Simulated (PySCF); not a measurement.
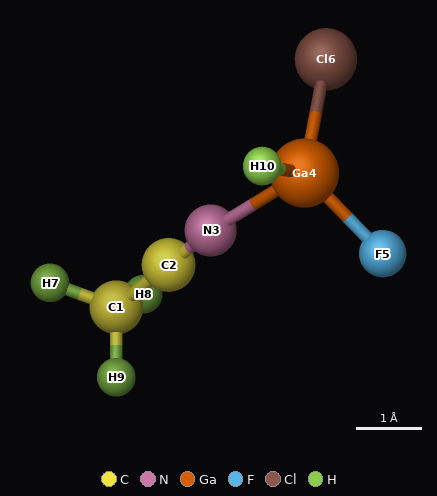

**Figure 1.** The structure as given in the input (ball-and-stick view, seen at a tilt; atoms are numbered from 1 in the order of the input). Sticks mark near contacts. Bond lengths as drawn: Cl–Ga 2.17 Å, C–C 1.44 Å, C–H 1.10 Å, C–N 1.15 Å, F–Ga 1.77 Å, Ga–H 1.55 Å and Ga–N 2.11 Å.

**Two runs on C₂H₄ClFGaN**

System: C₂H₄ClFGaN.
Method of the first run: TDDFT PBE0/6-31G*, vertical, gas phase, core orbitals frozen in the response (PySCF 2.14.0).

The geometry comes from this level: PBE0-D3(BJ)/def2-SVP. Text and figures count atoms from 1; the logs count them from 0 in places.

## Input file, the first run
```
{"job": {"kind": "uv", "xc": "PBE0", "basis": "6-31G*"}, "charge": 0, "multiplicity": 1}
C     -2.233987    -0.129944     0.132947
C     -0.791150    -0.074864     0.186891
N      0.357650    -0.016521     0.217666
Ga     2.450095     0.043199    -0.056785
F      2.459060    -1.164038    -1.345661
Cl     2.549475     2.071057    -0.828608
H     -2.659023     0.360830     1.019920
H     -2.584254     0.388189    -0.771442
H     -2.564804    -1.177715     0.101564
H      3.066873    -0.320672     1.322321
```

The first line tells a small driver script what to run in PySCF; the rest is the geometry in Å.

Launched with:
```bash
OMP_NUM_THREADS=1 python <driver script> task.json out
```

Hardware: 1 CPU thread, shared host.

## Output (the first run)
```
coarse grid: 44400 points
cycle   1  E = -2617.2628496398  dE = -3.549e-02  |g| = 8.728e-01  |ddm| = 3.166e+00
cycle   2  E = -2616.9593990932  dE =  3.035e-01  |g| = 1.610e+00  |ddm| = 1.972e+00
cycle   3  E = -2617.3951964834  dE = -4.358e-01  |g| = 1.796e-01  |ddm| = 1.309e+00
cycle   4  E = -2617.4007008988  dE = -5.504e-03  |g| = 7.738e-02  |ddm| = 2.067e-01
cycle   5  E = -2617.4013915482  dE = -6.906e-04  |g| = 4.883e-02  |ddm| = 7.660e-02
cycle   6  E = -2617.4018839540  dE = -4.924e-04  |g| = 4.859e-03  |ddm| = 3.407e-02
cycle   7  E = -2617.4018881869  dE = -4.233e-06  |g| = 1.536e-03  |ddm| = 4.955e-03
final grid: 91536 points
cycle   8  E = -2617.4018904113  dE =  1.812e-07  |g| = 1.948e-03  |ddm| = 3.099e-03
cycle   9  E = -2617.4018895333  dE =  8.780e-07  |g| = 2.924e-03  |ddm| = 3.700e-03
cycle  10  E = -2617.4018910248  dE = -1.491e-06  |g| = 6.291e-04  |ddm| = 2.281e-03
cycle  11  E = -2617.4018911032  dE = -7.846e-08  |g| = 1.028e-04  |ddm| = 4.325e-04
cycle  12  E = -2617.4018911054  dE = -2.181e-09  |g| = 7.980e-06  |ddm| = 8.057e-05
cycle  13  E = -2617.4018911054  dE = -2.638e-11  |g| = 2.933e-06  |ddm| = 7.936e-06
converged SCF energy = -2617.4018911054

Static polarisability (au): isotropic 58.274, principal 44.087 56.895 73.841

Singlet excitations
state   eV       nm        f      main configurations
  1   6.1230    202.5   0.00134   H->L+1 0.65, H->L 0.33
  2   6.1471    201.7   0.00167   H->L 0.65, H->L+1 0.33
  3   6.2870    197.2   0.00384   H-1->L 0.70, H-1->L+1 0.28
  4   6.3352    195.7   0.01713   H-1->L+1 0.69, H-1->L 0.27
  5   6.6687    185.9   0.00158   H-2->L 0.92
  6   6.7939    182.5   0.04899   H-2->L+1 0.92
  7   7.4265    166.9   0.01784   H-3->L 0.96
  8   7.4932    165.5   0.00092   H-3->L+1 0.89
  9   7.6566    161.9   0.03789   H->L+2 0.53, H->L+3 0.40
 10   7.7621    159.7   0.00214   H-4->L 0.28, H-7->L 0.13, H-4->L+1 0.12

Triplet excitations (Tamm-Dancoff, eV): 6.0308 6.0839 6.0982 6.2137
```

The second run used a changed input.

## The two runs side by side

```tsv
quantity	the first run	the second run
outcome	converged	converged
total energy (hartree)	−2617.401891	−2617.820406
HOMO (eV)	−7.95	−8.04
LUMO (eV)	−0.85	−1.02
dipole moment (D)	8.79	8.80
lowest excitation (eV)	6.12	6.06
SCF iterations	13	13
strongest computed line (eV)	6.79	6.77
basis functions	114	233
wall time (shared host)	23 s	70 s
```

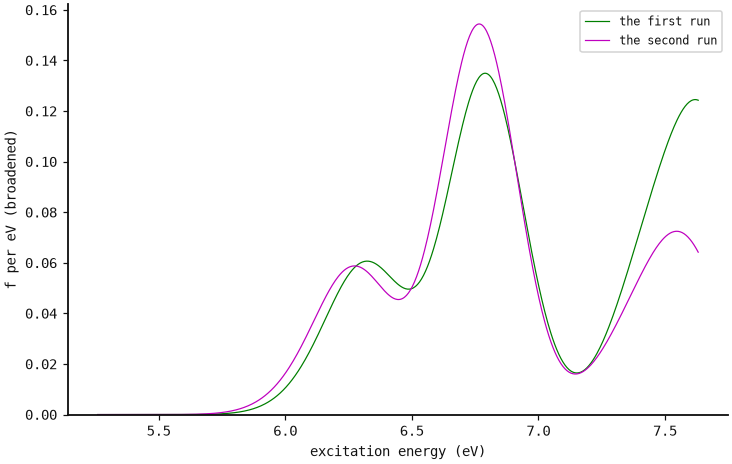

**Figure 2.** Absorption of the two runs from their computed states, each broadened by a Gaussian of 0.35 eV full width; the range ends where the shorter list of states ends.

What was changed in the input?

The change (lines with − go, lines with + come):
```diff
-"basis": "6-31G*"
+"basis": "def2-TZVP"
```

The total energy of the second run is 262.6 kcal/mol lower, which measures the change of settings and not a stability. The HOMO goes from −7.95 to −8.04 eV. The LUMO goes from −0.85 to −1.02 eV. The lowest excitation goes from 6.12 to 6.06 eV. The number of SCF iterations is the same. The basis functions go from 114 to 233.

## Output (the second run)
```
coarse grid: 44400 points
cycle   1  E = -2617.6689364976  dE = -4.973e-02  |g| = 1.027e+00  |ddm| = 2.538e+00
cycle   2  E = -2617.3448358840  dE =  3.241e-01  |g| = 1.820e+00  |ddm| = 1.507e+00
cycle   3  E = -2617.8115799076  dE = -4.667e-01  |g| = 2.351e-01  |ddm| = 9.595e-01
cycle   4  E = -2617.8191833203  dE = -7.603e-03  |g| = 8.666e-02  |ddm| = 1.602e-01
cycle   5  E = -2617.8199433411  dE = -7.600e-04  |g| = 5.827e-02  |ddm| = 6.199e-02
cycle   6  E = -2617.8205805535  dE = -6.372e-04  |g| = 5.109e-03  |ddm| = 2.746e-02
cycle   7  E = -2617.8205854893  dE = -4.936e-06  |g| = 2.131e-03  |ddm| = 4.892e-03
final grid: 91536 points
cycle   8  E = -2617.8204046089  dE =  6.526e-09  |g| = 2.494e-03  |ddm| = 3.198e-03
cycle   9  E = -2617.8204034883  dE =  1.121e-06  |g| = 3.611e-03  |ddm| = 3.148e-03
cycle  10  E = -2617.8204054621  dE = -1.974e-06  |g| = 8.602e-04  |ddm| = 1.880e-03
cycle  11  E = -2617.8204056055  dE = -1.434e-07  |g| = 1.450e-04  |ddm| = 4.554e-04
cycle  12  E = -2617.8204056093  dE = -3.798e-09  |g| = 1.930e-05  |ddm| = 7.814e-05
cycle  13  E = -2617.8204056094  dE = -4.866e-11  |g| = 4.767e-06  |ddm| = 1.045e-05
converged SCF energy = -2617.8204056094

Static polarisability (au): isotropic 66.520, principal 52.772 64.160 82.627

Singlet excitations
state   eV       nm        f      main configurations
  1   6.0593    204.6   0.00120   H->L 0.51, H->L+1 0.47
  2   6.0827    203.8   0.00151   H->L+1 0.51, H->L 0.47
  3   6.2392    198.7   0.00348   H-1->L 0.81, H-1->L+1 0.16
  4   6.2856    197.3   0.01720   H-1->L+1 0.81, H-1->L 0.16
  5   6.6547    186.3   0.00172   H-2->L 0.84, H-2->L+1 0.14
  6   6.7695    183.2   0.05615   H-2->L+1 0.84, H-2->L 0.13
  7   7.3573    168.5   0.00914   H->L+2 0.98
  8   7.5417    164.4   0.00607   H-1->L+2 0.92
  9   7.5923    163.3   0.01711   H-3->L 0.88
 10   7.6312    162.5   0.00065   H-3->L+1 0.64, H-4->L+1 0.11

Triplet excitations (Tamm-Dancoff, eV): 5.9799 6.0264 6.0532 6.1703
```

For both runs: Spin–orbit coupling is left out, which matters for the heavy atoms.

Hardware used for the timed runs behind this: one thread of Arm Neoverse N1. The machines were shared with other jobs.
